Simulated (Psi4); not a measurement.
**ZnH2 (SMILES [H][Zn][H]): B2PLYP/def2-TZVPPD (density fitting for correlation)**

Aim: the energy change on altering one bond length of ZnH2 at B2PLYP/def2-TZVPPD (density fitting for correlation), from 2 runs. 

The calculation is run with Psi4 1.11.

1 further run of the same task is left out (set aside as unsound or not needed).

**1. The system as given**

The species is ZnH2 (3 atoms), meant as a singlet with charge 0. SMILES: `[H][Zn][H]`. Geometry: a GFN2-xTB relaxation, a rough one for these elements and not checked as a minimum.

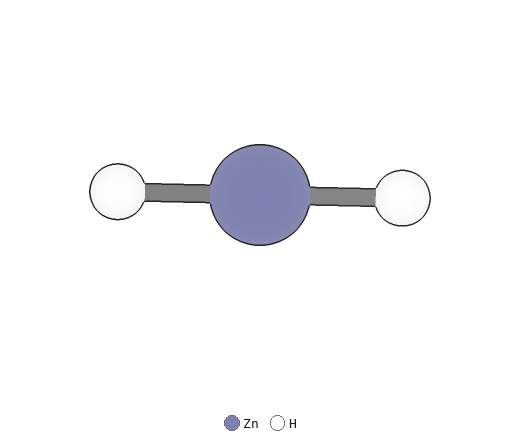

The structure, seen from a chosen angle (zinc blue, hydrogen white).

**2. The energy at B2PLYP/def2-TZVPPD (density fitting for correlation)**

The input, input.json:

```json
{
  "schema_name": "qcschema_input",
  "schema_version": 1,
  "molecule": {
    "schema_name": "qcschema_molecule",
    "schema_version": 2,
    "symbols": ["Zn", "H", "H"],
    "geometry": [0.00039684, 0.00022677, -0.00015118, -0.03424184, -0.04221648, 2.83251049, 0.03386389, 0.04198971, -2.83235931],
    "molecular_charge": 0,
    "molecular_multiplicity": 1,
    "fix_symmetry": "c1",
    "fix_com": true,
    "fix_orientation": true
  },
  "driver": "energy",
  "model": {
    "method": "b2plyp",
    "basis": "def2-TZVPPD"
  },
  "keywords": {
    "reference": "rks",
    "puream": true,
    "e_convergence": 1e-09,
    "d_convergence": 1e-08,
    "scf_type": "pk",
    "dft_radial_points": 99,
    "dft_spherical_points": 590,
    "num_frozen_docc": 5
  }
}
```

On the command line:

```sh
psi4 --qcschema input.json -n 1 --memory 1600MB
```

stdout, shortened:

```text
[...]
  Running in c1 symmetry.
[...]
  Nuclear repulsion =   21.355811382575062
[...]
  Multiplicity = 1
[...]
  Nalpha       = 16
  Nbeta        = 16
[...]
    Number of basis functions: 101
[...]
   @RKS iter   1: -1777.75602643442653   -1.05175e+00   3.90108e-02 ADIIS/DIIS
[...]
   @RKS iter  11: -1780.11068660281649    1.36424e-12   1.43935e-09 DIIS
[...]
    Orbital Energies [Eh]
    ---------------------
    Doubly Occupied:
       1A   -349.811558     2A    -43.128372     3A    -37.934461
       4A    -37.934461     5A    -37.931700     6A     -5.183450
       7A     -3.496718     8A     -3.496718     9A     -3.492873
      10A     -0.645152    11A     -0.636408    12A     -0.636408
      13A     -0.630896    14A     -0.630896    15A     -0.401129
      16A     -0.336633
[...]
  @RKS Final Energy: -1780.11068660281649
   => Energetics <=
    Nuclear Repulsion Energy =             21.3558113825750624
    One-Electron Energy =               -2526.1223309802835502
    Two-Electron Energy =                 758.8687128102606039
    DFT Exchange-Correlation Energy =     -34.2128798153687796
    Empirical Dispersion Energy =           0.0000000000000000
    VV10 Nonlocal Energy =                  0.0000000000000000
    Total Energy =                      -1780.1106866028164859
[...]
 Multipole Moments:
 ------------------------------------------------------------------------------------
     Multipole            Electronic (a.u.)      Nuclear  (a.u.)        Total (a.u.)
 ------------------------------------------------------------------------------------
 L = 1.  Multiply by 2.5417464519 to convert [e a0] to [Debye]
 Dipole X            :         -0.0111393            0.0115272            0.0003880
 Dipole Y            :         -0.0063508            0.0065763            0.0002256
 Dipole Z            :          0.0041979           -0.0043842           -0.0001863
 Magnitude           :                                                    0.0004859
[...]
```

The result, in JSON:

```text
{
 "driver": "energy",
 "model": {
  "method": "b2plyp",
  "basis": "def2-TZVPPD"
 },
 "success": true,
 "return_result": -1780.3785341374394,
 "properties": {
  "calcinfo_nbasis": 101,
  "calcinfo_nmo": 101,
  "calcinfo_nalpha": 16,
  "calcinfo_nbeta": 16,
  "calcinfo_natom": 3,
  "nuclear_repulsion_energy": 21.355811382575062,
  "return_energy": -1780.3785341374394,
  "scf_one_electron_energy": -2526.1223309802836,
  "scf_two_electron_energy": 758.8687128102606,
  "scf_xc_energy": -34.21287981536878,
  "scf_dipole_moment": [0.00038796345981242236, 0.0002255579768820461, -0.00018628649800023211],
  "scf_total_energy": -1780.1106866028165,
  "scf_iterations": 11
 }
}
```

It took 6.9 s on 1 thread of Intel Xeon 6975P-C (Granite Rapids), shared host; peak memory 0.66 GiB.

**3. The distorted shape at the same level**

The input, h2zn.in:

```
memory 1600 MB

molecule {
  0 1
  Zn     0.02810779     0.03418137    -2.26633909
  H     -0.03424184    -0.04221648     2.83251049
  H      0.06157484     0.07594431    -5.09854722
  units au
  symmetry c1
  no_reorient
  no_com
}

set globals {
  basis def2-TZVPPD
  reference rks
  puream true
  e_convergence 1e-09
  d_convergence 1e-08
  scf_type pk
  dft_radial_points 99
  dft_spherical_points 590
  num_frozen_docc 5
}

e_tot = energy('b2plyp')
print_variables()
```

On the command line:

```sh
psi4 -n 1 h2zn.in h2zn.out
```

h2zn.out, shortened:

```text
[...]
  Running in c1 symmetry.
[...]
  Nuclear repulsion =   16.599194783352441
[...]
  Multiplicity = 1
[...]
  Nalpha       = 16
  Nbeta        = 16
[...]
    Number of basis functions: 101
[...]
   @RKS iter   1: -1777.29631475552014   -8.80382e-01   3.96339e-02 ADIIS/DIIS
[...]
   @RKS iter  12: -1780.01653508641471   -1.31877e-11   7.53233e-09 DIIS
[...]
    Orbital Energies [Eh]
    ---------------------
    Doubly Occupied:
       1A   -349.855961     2A    -43.167304     3A    -37.974042
       4A    -37.974042     5A    -37.971350     6A     -5.224321
       7A     -3.538439     8A     -3.538439     9A     -3.534065
      10A     -0.678991    11A     -0.677927    12A     -0.677927
      13A     -0.672663    14A     -0.672663    15A     -0.416261
      16A     -0.264362
[...]
  @RKS Final Energy: -1780.01653508641471
   => Energetics <=
    Nuclear Repulsion Energy =             16.5991947833524414
    One-Electron Energy =               -2515.4391608382657068
    Two-Electron Energy =                 752.9785361041869010
    DFT Exchange-Correlation Energy =     -34.1551051356879611
    Empirical Dispersion Energy =           0.0000000000000000
    VV10 Nonlocal Energy =                  0.0000000000000000
    Total Energy =                      -1780.0165350864147058
[...]
 Multipole Moments:
 ------------------------------------------------------------------------------------
     Multipole            Electronic (a.u.)      Nuclear  (a.u.)        Total (a.u.)
 ------------------------------------------------------------------------------------
 L = 1.  Multiply by 2.5417464519 to convert [e a0] to [Debye]
 Dipole X            :         -0.8568292            0.8705667            0.0137375
 Dipole Y            :         -1.0425233            1.0591689            0.0166457
 Dipole Z            :         69.1563927          -70.2562094           -1.0998168
 Magnitude           :                                                    1.1000285
[...]
```

It took 6.9 s on 1 thread of Intel Xeon 6975P-C (Granite Rapids), shared host; peak memory 0.63 GiB.

**4. Summary of results**

At B2PLYP/def2-TZVPPD (density fitting for correlation), 5 core orbitals frozen:

```
                                                          quantity           value
                                         first shape: total energy  -1780.37853 Eh
                    first shape: HOMO energy (SCF part's orbitals)        -9.16 eV
                    first shape: LUMO energy (SCF part's orbitals)        -0.06 eV
                  first shape: HOMO–LUMO gap (SCF part's orbitals)         9.10 eV
                                     distorted shape: total energy  -1780.28262 Eh
                distorted shape: HOMO energy (SCF part's orbitals)        -7.19 eV
                distorted shape: LUMO energy (SCF part's orbitals)        -1.15 eV
              distorted shape: HOMO–LUMO gap (SCF part's orbitals)         6.04 eV
energy change with the Zn1–H2 bond stretched from 1.499 to 2.699 Å        2.610 eV
```

In words: With the Zn1–H2 bond stretched from 1.499 to 2.699 Å the energy rises by 2.61 eV (252 kJ/mol). The first shape isn't relaxed at this level, so the change isn't measured from a minimum. A restricted reference can't describe the breaking bond well at this length.
